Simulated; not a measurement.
SiNH$_{4}$O$_{2}$ (charge +1): single-point calculation

SiNH$_{4}$O$_{2}$, charge +1, computed with PBE0/def2-SVP, RKS, dispersion D4.

The geometry was optimised with PBE0/def2-SVP.

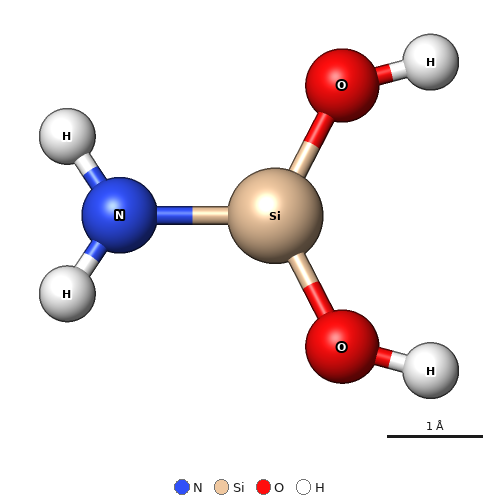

Figure 1. The structure (ball-and-stick view, seen at a tilt). Bond lengths as drawn: H–N 1.02 Å, H–O 0.97 Å, N–Si 1.64 Å and O–Si 1.58 Å.

Input:
```yaml
crystal:
  periodic: [false, false, false]
  atoms:
    - {symbol: N, position_ang: [-0.534966, 1.355317, 0.082310]}
    - {symbol: Si, position_ang: [0.073287, -0.161130, -0.016929]}
    - {symbol: O, position_ang: [1.650597, -0.285331, -0.098171]}
    - {symbol: O, position_ang: [-0.979196, -1.345270, -0.021368]}
    - {symbol: H, position_ang: [0.052293, 2.186137, 0.092286]}
    - {symbol: H, position_ang: [-1.532606, 1.547236, 0.138429]}
    - {symbol: H, position_ang: [2.234498, -1.051089, -0.161647]}
    - {symbol: H, position_ang: [-0.871705, -2.303071, -0.070611]}
basis:
  gaussian: {orbitals: def2-SVP}
total_charge: 1
hamiltonian: {xc: {name: PBE0}, dispersion: d4}
```

Launched with:
```bash
dft run molecule.yaml --threads 1 --pin off --max-ram 3480MiB --events-out events.jsonl --progress --plain --runs-dir runs
```

Log:
```
Functional definition: PBE0
  name "PBE0"
  parameter a = 0.25
  parameter kappa = 0.804
  parameter beta = 0.06672455060314922
  exchange = (1 - a)*pbe_x(kappa = kappa, mu = beta*pi^2/3) + a*exact_x
  correlation = pbe_c(beta = beta)
886 factors; their error is unknown
mean field evaluation 1: about -13486.7148 eV, gradient 1.0e2 eV
mean field evaluation 2: about -13469.5341 eV, gradient 1.4e2 eV
mean field evaluation 4: about -13506.1544 eV, gradient 3.7e0 eV
mean field evaluation 8: about -13506.1815 eV, gradient 2.2e-2 eV
mean field -13506.23810808 eV, -496.3450956151 hartree, gradient 3.0e-5 eV, S^2 0.000000; 0 other end points of the search recorded, 0 dependent functions left out
reference -13506.23812977 eV, -496.3450964122 hartree; 20, 20 occupied and 60, 60 virtual orbitals, 886 factors
Total energy: -13506.33949735 eV, -496.3488216019 hartree
```

Key numbers:

```json
{"quantity": "outcome", "value": "converged"}
{"quantity": "total energy", "value": "−496.348822 hartree"}
{"quantity": "SCF energy", "value": "−496.345096 hartree"}
{"quantity": "dispersion energy", "value": "−0.003725 hartree"}
{"quantity": "basis functions", "value": "80"}
{"quantity": "SCF solution under orbital rotations", "value": "stable"}
{"quantity": "hardware", "value": "1 thread of Arm Neoverse V1, 24 GiB of memory available, shared host"}
{"quantity": "wall time", "value": "1.7 s"}
{"quantity": "peak memory", "value": "0.14 GiB"}
```
